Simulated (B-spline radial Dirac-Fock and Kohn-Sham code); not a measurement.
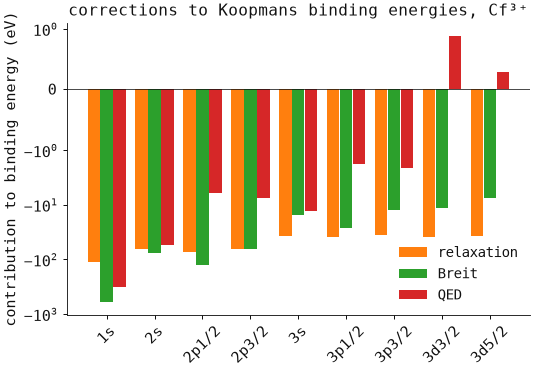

**Figure.** Bars give the relaxation, Breit and QED contributions (eV) to the binding energies of the deepest subshells, counted from the Koopmans value, on an axis that is logarithmic beyond ±1 eV. System: Cf³⁺, configuration [Rn] 5f7 7s2, which is not the ground configuration. Method: Dirac–Fock ΔSCF (average of configuration, Fermi nucleus, Breit and QED terms, no correlation) (computed with a radial B-spline solver). Open shells are averaged over j.

Describe what the figure shows.

For 1s (bound by 134.99 keV) relaxation contributes −111 eV, the Breit interaction −600 eV and QED −322 eV, so Breit is the largest correction there. For 3d5/2 the three are −38.1 eV, −7.5 eV and 0.29 eV. Relaxation is largest in size for 1s.
